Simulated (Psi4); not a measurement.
# A Psi4 job on C2H5B (BH2(vinyl))

Wanted: energy and one-electron properties of C2H5B (BH2(vinyl)).

Program for the calculation: Psi4 1.11.

### Step 1. The system as given

C2H5B: 8 atoms, total charge 0, spin state singlet. SMILES: `[H]B([H])C=C`. Geometry: a GFN2-xTB relaxation, a rough one for these elements and not checked as a minimum.

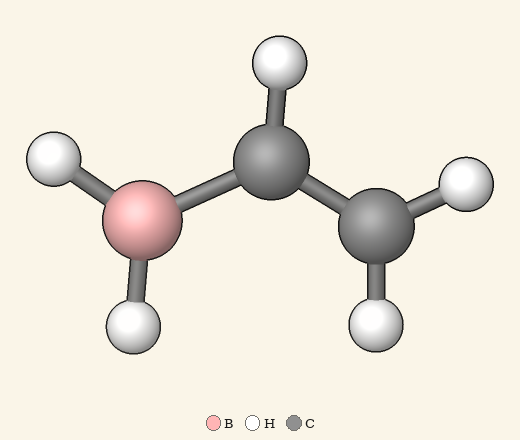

Viewed from a chosen angle; boron pink, hydrogen white, carbon grey.

### Step 2. The run

input.dat

```
memory 1.6 GB

molecule {
  0 1
  B      0.680050     1.043480    -0.404910
  H      1.352050     1.364190    -1.305900
  H      0.485750     1.790660     0.473180
  C      0.051370    -0.365260    -0.363800
  C     -0.714000    -0.804010     0.637680
  H      0.229140    -1.057580    -1.181160
  H     -0.937570    -0.177460     1.486850
  H     -1.146770    -1.794020     0.658070
  units angstrom
  symmetry c1
}

set globals {
  basis                aug-cc-pVDZ
  reference            rks
  puream               true
  scf_type             cd
  dft_radial_points    99
  dft_spherical_points 590
  cholesky_tolerance   1e-05
}

e_tot, wfn = energy("tpss", return_wfn=True)
oeprop(wfn, "DIPOLE", "QUADRUPOLE", "MULLIKEN_CHARGES", "LOWDIN_CHARGES", title="TPSS")
print_variables()
```

Started as:

```bash
$ psi4 -n 1 input.dat output.dat
```

output.dat:

```text
Psi4 1.11 release

   => Loading Basis Set <=

    Name: AUG-CC-PVDZ
    Role: ORBITAL
    Keyword: BASIS

         ---------------------------------------------------------
                                   SCF
                              RKS Reference
                        1 Threads,   1525 MiB Core
         ---------------------------------------------------------

  ==> Geometry <==

    Molecular point group: c1
    Full point group: C1

    Geometry (in Angstrom), charge = 0, multiplicity = 1:

       Center              X                  Y                   Z               Mass
    ------------   -----------------  -----------------  -----------------  -----------------
         B            0.692090872494     1.103818837270    -0.378962605119    11.009305360000
         H            1.364090872494     1.424528837270    -1.279952605119     1.007825032230
         H            0.497790872494     1.850998837270     0.499127394881     1.007825032230
         C            0.063410872494    -0.304921162730    -0.337852605119    12.000000000000
         C           -0.701959127506    -0.743671162730     0.663627394881    12.000000000000
         H            0.241180872494    -0.997241162730    -1.155212605119     1.007825032230
         H           -0.925529127506    -0.117121162730     1.512797394881     1.007825032230
         H           -1.134729127506    -1.733681162730     0.684017394881     1.007825032230

  Running in c1 symmetry.

  Rotational constants: A =      1.70641  B =      0.33269  C =      0.27841 [cm^-1]
  Rotational constants: A =  51156.98820  B =   9973.77326  C =   8346.55153 [MHz]
  Nuclear repulsion =   58.129024850213071

  Charge       = 0
  Multiplicity = 1
  Electrons    = 22
  Nalpha       = 11
  Nbeta        = 11

  ==> Algorithm <==

  SCF Algorithm Type is CD.
  DIIS enabled.
  MOM disabled.
  Fractional occupation disabled.
  Guess Type is SAD.
  Energy threshold   = 1.00e-06
  Density threshold  = 1.00e-06
  Integral threshold = 1.00e-12

  ==> Primary Basis <==

  Basis Set: AUG-CC-PVDZ
    Blend: AUG-CC-PVDZ
    Number of shells: 52
    Number of basis functions: 114
    Number of Cartesian functions: 120
    Spherical Harmonics?: true
    Max angular momentum: 2

  ==> DFT Potential <==

   => LibXC <=

    Version 7.1.2

   => Composite Functional: TPSS <=

    TPSS Meta-GGA XC Functional

    Deriv               =              1
    GGA                 =           TRUE
    Meta                =           TRUE

    Exchange Hybrid     =          FALSE
    MP2 Hybrid          =          FALSE

   => Exchange Functionals <=

    1.0000   XC_MGGA_X_TPSS

   => Correlation Functionals <=

    1.0000   XC_MGGA_C_TPSS

   => LibXC Density Thresholds  <==

    XC_MGGA_C_TPSS:  1.00E-15
    XC_MGGA_X_TPSS:  1.00E-15

   => Molecular Quadrature <=

    Radial Scheme          =       TREUTLER
    Pruning Scheme         =           NONE
    Nuclear Scheme         =       TREUTLER

    Blocking Scheme        =         OCTREE
    BS radius alpha        =              1
    Pruning alpha          =              1
    Radial Points          =             99
    Spherical Points       =            590
    Total Points           =         447882
    Total Blocks           =           3212
    Max Points             =            256
    Max Functions          =            114
    Weights Tolerance      =       1.00E-15

  ==> Integral Setup <==

RuntimeError:
Fatal Error: Disk algorithm for CD JK not implemented.

Printing out the relevant lines from the Psithon --> Python processed input file:
    core.set_global_option("PUREAM", "true")
    core.set_global_option("SCF_TYPE", "cd")
    core.set_global_option("DFT_RADIAL_POINTS", 99)
    core.set_global_option("DFT_SPHERICAL_POINTS", 590)
    core.set_global_option("CHOLESKY_TOLERANCE", 1e-05)
--> e_tot, wfn = energy("tpss", return_wfn=True)
    oeprop(wfn, "DIPOLE", "QUADRUPOLE", "MULLIKEN_CHARGES", "LOWDIN_CHARGES", title="TPSS")
    print_variables()

!----------------------------------------------------------------------------------!
!                                                                                  !
! Fatal Error: Disk algorithm for CD JK not implemented.                           !
!                                                                                  !
!----------------------------------------------------------------------------------!

    Psi4 run time: 0:00:00.65
```

Run time: 1.5 s. Hardware: 1 thread of Intel Xeon Platinum 8488C (Sapphire Rapids), shared host; peak memory 0.21 GiB.

### Step 3. Diagnosis

The program broke off before the end.

The log says `Fatal Error: Disk algorithm for CD JK not implemented.`. To mend it: integral approximation def2-universal-jfit in place of cd 1e-5. As typed, the program can't run this.
